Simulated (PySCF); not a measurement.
## Run report: GeS, excited-state calculation

The run: excited-state calculation of GeS (germanium sulfide (GeS)). Method and program: TDA (CAM-B3LYP)/def2-TZVP, RKS (PySCF 2.14.0).

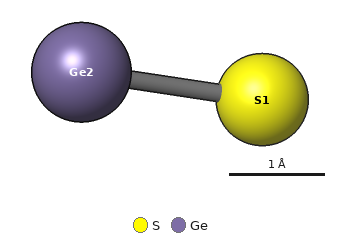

*The structure as given in the input (ball-and-stick view, seen at a tilt; atoms are numbered from 1 in the order of the input). Sticks mark near contacts.*

Bond lengths as drawn: Ge–S 2.01 Å.

Input (run.py)
```python
from pyscf import gto, dft, tdscf

mol = gto.M(
    atom='''
S      0.000000     0.000000     0.000000
Ge     0.000000     0.000000     2.012086
''',
    verbose=3,
    basis='def2-tzvp',
    max_memory=1860,
)

calc0 = dft.RKS(mol)
calc0.xc = 'cam-b3lyp'
calc0.grids.level = 5
calc0.conv_tol = 1e-10
calc0.kernel()
if not calc0.converged:
    calc0 = calc0.newton().run(calc0.mo_coeff, calc0.mo_occ)

etot = calc0.e_tot
print('Final energy', etot)

td = tdscf.TDA(calc0)
td.nstates = 3
td.kernel()
td.analyze()
roots = td.e * 27.211386
osc = td.oscillator_strength()
print('state   eV      nm      f')
for i, (w, f) in enumerate(zip(roots, osc), 1):
    print('%3d %9.4f %8.1f %9.5f' % (i, w, 1239.842 / w, f))
```

Run as:
```bash
OMP_NUM_THREADS=1 python run.py
```

Log
```
converged SCF energy = -2475.36716570303
Final energy -2475.36716570303
Excitation energies (eV)
[3.77934982 4.05454097 4.05454104]

** Singlet excitation energies and oscillator strengths **
state   eV      nm      f
  1    3.7793    328.1   0.00000
  2    4.0545    305.8   0.00000
  3    4.0545    305.8   0.00000
```

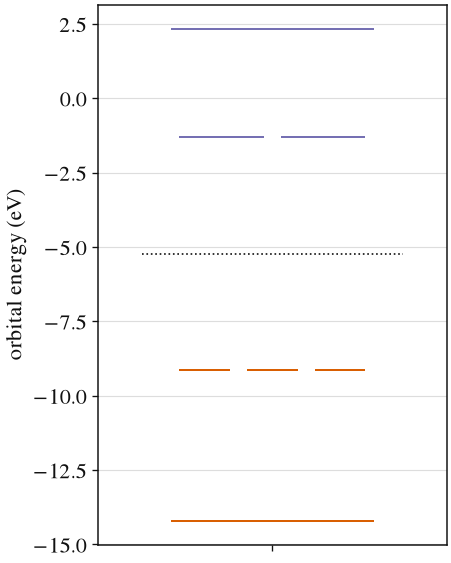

*Orbital energies near the frontier; the dotted line parts filled from empty levels, and levels within 0.02 eV of each other stand side by side.*

Highest filled −9.13 eV, lowest empty −1.31 eV, 7.82 eV apart.

Summary

| quantity | value |
| --- | --- |
| outcome | converged |
| total energy | −2475.367166 hartree |
| basis functions | 85 |
| HOMO | −9.13 eV |
| LUMO | −1.31 eV |
| dipole moment | 2.35 D |
| lowest excitation | 3.78 eV |
| hardware | 1 thread of Arm Neoverse V1, 24 GiB of memory available, shared host |
| wall time | 43 s |
| peak memory | 0.51 GiB |
